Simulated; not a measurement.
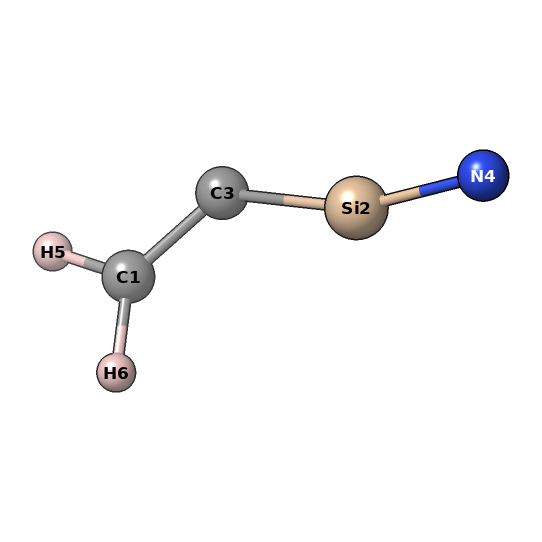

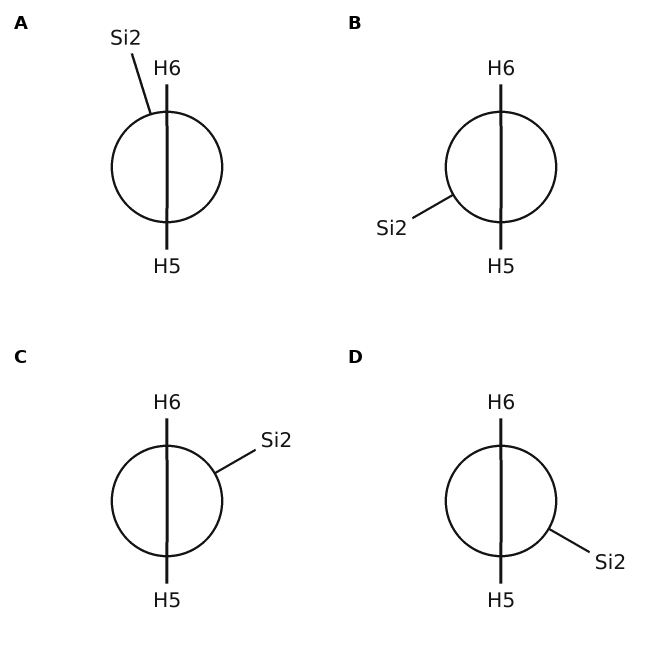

Distant atoms are faded towards the background colour. Bonds that would overlap in a projection are set slightly apart. The species has charge −1 and is a spin singlet. The computed structure is the end point of a PBE0-D4/def2-TZVPD optimisation. No frequency run is at hand to confirm it as a minimum.

> Which Newman projection shows the view along C1–C3, with C1 in front?

A. The torsion angle H5–C1–C3–Si2 is 180°, antiperiplanar (anti).

Time and hardware: the PBE0-D4/def2-TZVPD run behind this (6 atoms in its input) took 22 s of wall time on 2 threads of Intel Xeon 6975P-C. The host was shared, and the program was a development build.
